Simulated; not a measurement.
**MoSe2: single-point calculation**

MoSe2 (slab, 3 atoms in the cell), computed with DFT PBE, scalar-relativistic, plane waves, PAW, no spin polarisation.

Figures and captions count atoms from 1; the log counts them from 0 in places.

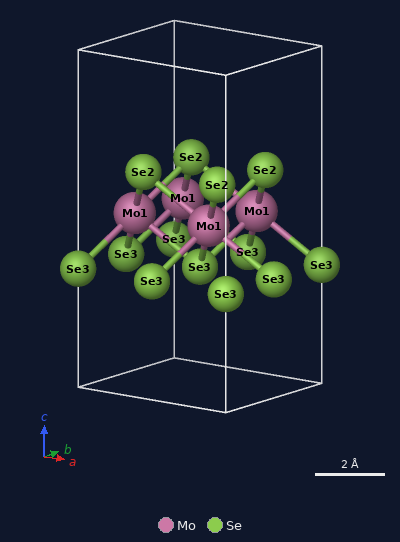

Fig. 1: The input geometry (ball-and-stick view of the 2 × 2 repeat of the cell, with the vacuum cut short, seen slightly off an axis; atoms are numbered from 1 in the order of the input). An atom can appear more than once, as a periodic image.

## Results in brief

- outcome: converged
- electrons treated: 46
- free energy: −15895.0970 eV
- Fermi energy: −5.051 eV
- gap on the k-point mesh: none (metallic)
- largest force (length of the vector): 0.984 eV/Å
- hardware: 4 threads of Intel Xeon (Granite Rapids), 32 GiB of memory available, shared host
- wall time: 0.94 s (CPU time 3 s)
- peak memory: 0.68 GiB

## The input
```yaml
crystal:
  lattice:
    - [3.592962, 0.0, 0.0]
    - [-1.796481, 3.111596, 0.0]
    - [0.0, 0.0, 18.0]
  atoms:
    - { symbol: Mo, position: [0.33333333, 0.66666667, 0.5] }
    - { symbol: Se, position: [0.66666667, 0.33333333, 0.58221843] }
    - { symbol: Se, position: [0.0, 0.0, 0.41778157] }
  periodic: [true, true, false]
basis:
  ecutwfc: 420
kpoints:
  mp_grid: { grid: [6, 6, 1] }
hamiltonian:
  xc: pbe
scf:
  occupations: { method: gaussian, width: 0.1 }
output:
  forces: true
  stress: true
  eigenvalues: true
```

Command:
```bash
dft run input.yaml --threads 4 --pin off --max-ram 11264MiB --backend cpu --events-out ev --progress --plain --runs-dir out
```

## Output
```
Warning: crystal.periodic: the lattice vector that does not repeat stood 0.000° off the slab's normal, 18.000 Å along it as the deck builds it. The run solves the slab on a vector along the normal, 29.720 Å long, with every atom where it was (on the deck's vector they left 15.04 Å outside them, and the widest stretch free of ions among them is 1.48 Å). A fractional position that the run reports is one of the run's cell, which starts as this one, and not of the deck's: it goes into a deck with that cell's vectors. The slab on that cell runs as it stands in a deck that lists each atom with its symbol and moment, types crystal.periodic and leaves out crystal.checkpoint, crystal.saddle_side, crystal.structure_sha256, crystal.space_group, crystal.setting, crystal.reduce_to_primitive, crystal.supercell, crystal.defects and each atom's wyckoff. Where those keys changed the vectors of the plane, lay the indices of each lattice_plane and lattice_line anew on these rows. Along the normal they count this vector already. An outside_sphere can name other atoms there (type this run's as sites). In the order of the run's atom list the slab is: crystal.lattice: [[3.592962, 0.0, 0.0], [-1.796481, 3.111596, 0.0], [0.0, -0.0, 29.71972696]]; position: [0.3333333299999999, 0.6666666699999999, 0.3028291616579508]; position: [0.66666667, 0.3333333299999999, 0.35262543811741665]; position: [0.0, 0.0, 0.253032885198485];
crystal.periodic: the lattice vector that does not repeat stood 0.000° off the slab's normal, 18.000 Å along it as the deck builds it. The run solves the slab on a vector along the normal, 29.720 Å long, with every atom where it was (on the deck's vector they left 15.04 Å outside them, and the widest stretch free of ions among them is 1.48 Å). A fractional position that the run reports is one of the run's cell, which starts as this one, and not of the deck's: it goes into a deck with that cell's vectors. The slab on that cell runs as it stands in a deck that lists each atom with its symbol and moment, types crystal.periodic and leaves out crystal.checkpoint, crystal.saddle_side, crystal.structure_sha256, crystal.space_group, crystal.setting, crystal.reduce_to_primitive, crystal.supercell, crystal.defects and each atom's wyckoff. Where those keys changed the vectors of the plane, lay the indices of each lattice_plane and lattice_line anew on these rows. Along the normal they count this vector already. An outside_sphere can name other atoms there (type this run's as sites). In the order of the run's atom list the slab is: crystal.lattice: [[3.592962, 0.0, 0.0], [-1.796481, 3.111596, 0.0], [0.0, -0.0, 29.71972696]]; position: [0.3333333299999999, 0.6666666699999999, 0.3028291616579508]; position: [0.66666667, 0.3333333299999999, 0.35262543811741665]; position: [0.0, 0.0, 0.253032885198485];
Engine: dft, x86_64-unknown-linux-gnu
Pseudopotentials: kind: paw
Pseudopotential: Mo, paw, valence charge 14, recommended cutoff 420 eV (normal), Mo.paw
Pseudopotential: Se, paw, valence charge 16, recommended cutoff 420 eV (normal), Se.paw
Functional definition: PBE
  parameter kappa = 0.804
  parameter beta = 0.06672455060314922
  exchange = pbe_x(kappa = kappa, mu = beta*pi^2/3)
  correlation = pbe_c(beta = beta)
Crystal: 3 atoms, lattice volume = 332.262 Å³
Basis set: ecut = 420 eV, 6375 PW (Γ), exchange–correlation on 50×50×400 points (8 copies of the dense FFT grid, shifted against one another)
Bands: 28, of which v1, the nominal top of the filled ones, is band 23 counted from 1 (22 counted from 0)
Symmetry: 12 space group operations
Space group: P-3m1 (ITA 164), of the structure as read, at distance tolerance 6.9e-5 Å
k-points: 7 of 36
Non-local potential: Mo, projectors of the file, l = 0: 3, l = 1: 2, l = 2: 2, l = 3: 1
Non-local potential: Se, projectors of the file, l = 0: 2, l = 1: 2, l = 2: 3, l = 3: 1
PAW form: soft (Blöchl's): semilocal exchange-correlation on the pseudo side does not see the compensation charge
PAW one-centre angular grid: Mo, 590 points (default); XC on 64 Gauss nodes
PAW one-centre angular grid: Se, 590 points (default); XC on 64 Gauss nodes
Initial density: superposition of atomic densities (neutral atoms: chi_scale 0, normalization atom), corrected by the library's trained network
Initial wavefunctions: pseudopotential atomic-orbital guess
Functional: x = pbe(κ = 0.804, μ = 0.2195149727645171), c = pbe(β = 0.06672455060314922)
SCF iter   1: F=—  HF=-15895.106862 eV  |F-HF|=—  |Δ(HF+E_count)|=         —  Δρ=4.47e-3  dr2=3.37e-2  ethr=1.77e-3  ⟨swp⟩=11.7  Hψ=1202  notcnv=0
preconditioner: auto → LDOS  [insulator: Δε(μ)=0.234 eV  Ē_g=7.871 eV  σ=0.100 eV  W_gap=0.68  n_scr=18 (ndim 8)  ℏωp=8.6 eV  f_vac=0.777  D(μ)=1.24/eV (n_scr^D=6)  ε∞_Penn≈2.2  β→1.0]
SCF iter   2: F=—  HF=-15895.100009 eV  |F-HF|=—  |Δ(HF+E_count)|=   6.85e-3  Δρ=2.23e-3  dr2=9.83e-3  ethr=7.32e-5  ⟨swp⟩=3.0  Hψ=487  notcnv=0  defer=5
SCF iter   3: F=—  HF=-15895.097282 eV  |F-HF|=—  |Δ(HF+E_count)|=   2.73e-3  Δρ=6.58e-4  dr2=2.68e-3  ethr=2.14e-5  ⟨swp⟩=3.0  Hψ=393  notcnv=0  defer=5
SCF iter   4: F=—  HF=-15895.096978 eV  |F-HF|=—  |Δ(HF+E_count)|=   3.04e-4  Δρ=1.44e-4  dr2=1.06e-4  ethr=5.83e-6  ⟨swp⟩=3.0  Hψ=295  notcnv=0  defer=5
SCF iter   5: F=—  HF=-15895.096976 eV  |F-HF|=—  |Δ(HF+E_count)|=   2.32e-6  Δρ=3.64e-5  dr2=5.50e-6  ethr=2.30e-7  ⟨swp⟩=3.6  Hψ=355  notcnv=0  defer=5
SCF iter   6: F=—  HF=-15895.096966 eV  |F-HF|=—  |Δ(HF+E_count)|=   9.41e-6  Δρ=8.55e-6  dr2=1.44e-7  ethr=1.20e-8  ⟨swp⟩=3.7  Hψ=347  notcnv=0  defer=5
SCF iter   7: F=-15895.096968 eV  HF=-15895.096967 eV  |F-HF|=1.99e-7  |Δ(HF+E_count)|=   1.17e-6  Δρ=2.59e-6  dr2=2.22e-8  ethr=2.17e-10  ⟨swp⟩=15.6  Hψ=1156  notcnv=0
SCF 1 converged in 7 iterations: F = -15895.096968 eV  dr2 = 2.22e-8
  greatest PAW one-centre occupation: 1.000 electrons in one spin orbital (limit 2), on the Se atom at site 2 (counted from 0), in its partial waves of l = 2
SCF converged after 7 iterations
Free energy (F): -15895.096968 eV
Harris-Foulkes:  -15895.096967 eV  (|F-HF|=1.99e-7)
Internal energy: -15895.092106 eV  (E = F + TS)
E sigma→0 (E₀):  -15895.094537 eV
Entropy (-TS):   -0.004861 eV (-1.620 meV/atom)
Fermi energy:    -5.050946 eV
--- Per-component energies (eV) ---
  E_band       = -1616.780557
  E_kinetic    = 675.951711
  E_local      = -106880.081580  (includes V_loc(G=0)·N_el)
  E_nonlocal   = -1047.476284
  E_hartree    = 52882.610211
  E_xc         = -390.726488
  E_vxc        = -423.750317  (∫ρ·V_xc dr)
  E_paw        = -7024.265852  (= ΣΔE_a)
  E_vpaw       = 293.353074  (= ΣTr[D̂ρ^β])
  E_aug_tail   = -0.001133  (compensation charges beyond the density's cutoff)
  E_ewald      = 45888.897310
  E_smearing   = -0.004861  (= −TS)
  E_closure    = -0.000000  (closes the sum)
  Σ components = -15895.096968   (vs F -15895.096968, Δ=0.00e0)
--- Forces (eV/Å), atoms counted from 1 ---
  atom   1  Mo     0.00000000     0.00000000     0.00000000
  atom   2  Se     0.00000000     0.00000000     0.98423041
  atom   3  Se     0.00000000    -0.00000000    -0.98423041
  max |Σ_I F_I| component: 4.63e-18 eV/Å
--- 2D stress c σ (N/m, compression-positive) ---
       -2.433105       0.000000       0.000000
        0.000000      -2.433105       0.000000
        0.000000       0.000000       0.000000
  P = ½ c Tr σ = -2.4331 N/m
--- Band table (eV; the first three rows and the last of 7) ---
  k-point 0: bands = ["-66.5728", "-52.7633", "-52.7633", "-52.7627", "-52.7627", "-52.7266", "-52.7266", "-52.7263", "-52.7263", "-52.7086", "-52.7083", "-40.6983", "-40.6983", "-40.4887", "-19.2042", "-18.0179", "-10.2585", "-8.9205", "-8.9205", "-6.7255", "-5.8895", "-5.8895", "-5.2462", "-5.2462", "-4.8439", "-1.4364", "-1.4364", "-0.7502"]
  k-point 1: bands = ["-66.5710", "-52.7630", "-52.7629", "-52.7628", "-52.7623", "-52.7269", "-52.7269", "-52.7261", "-52.7261", "-52.7084", "-52.7082", "-40.7271", "-40.7048", "-40.4823", "-18.9152", "-17.9810", "-9.8923", "-9.4059", "-8.7537", "-7.5129", "-6.6702", "-6.2315", "-5.5603", "-4.5275", "-4.2395", "-2.5849", "-1.6997", "-0.1158"]
  k-point 2: bands = ["-66.5674", "-52.7629", "-52.7624", "-52.7620", "-52.7617", "-52.7272", "-52.7270", "-52.7261", "-52.7260", "-52.7080", "-52.7078", "-40.7843", "-40.7177", "-40.4695", "-18.2802", "-17.8736", "-10.0823", "-9.4090", "-8.8154", "-8.6310", "-6.9288", "-6.7985", "-5.8910", "-4.5048", "-4.0587", "-2.0697", "-1.6308", "0.4951"]
  k-point 6: bands = ["-66.5647", "-52.7624", "-52.7619", "-52.7619", "-52.7614", "-52.7270", "-52.7270", "-52.7264", "-52.7262", "-52.7076", "-52.7076", "-40.7773", "-40.7773", "-40.4599", "-17.7525", "-17.7525", "-9.7248", "-9.7248", "-9.5683", "-8.1312", "-8.1312", "-7.8363", "-5.0665", "-4.3401", "-4.3401", "-2.1243", "-2.1243", "1.7930"]
```

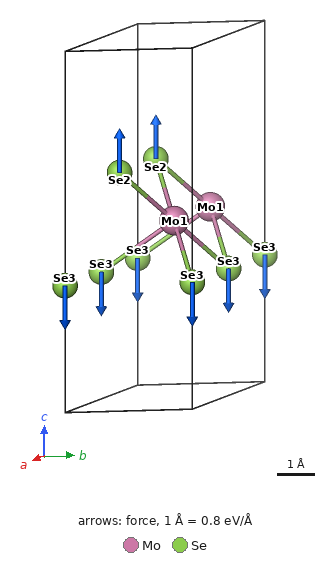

Fig. 2: Forces on the atoms as blue arrows (ball-and-stick view of the 2 × 1 repeat of the cell, with the vacuum cut short, seen slightly off an axis; atoms are numbered from 1 in the order of the input). The largest act on Se2, Se3 (0.98 eV/Å). The geometry is not a stationary point of this energy.

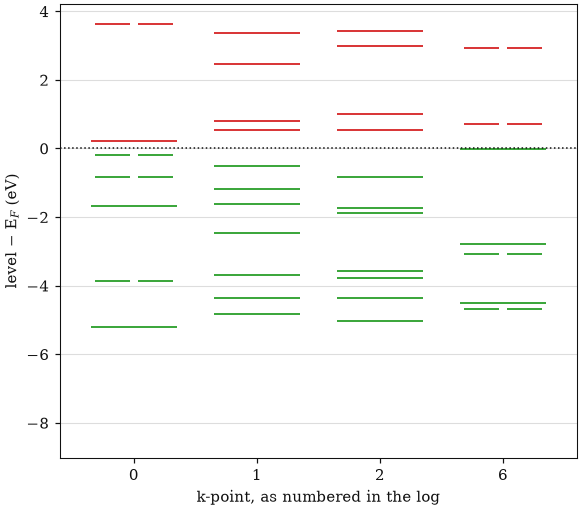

Fig. 3: Kohn–Sham levels near the Fermi level (dotted) at the few k-points that the log prints; levels within 0.02 eV of each other stand side by side. The system is metallic on the full mesh.
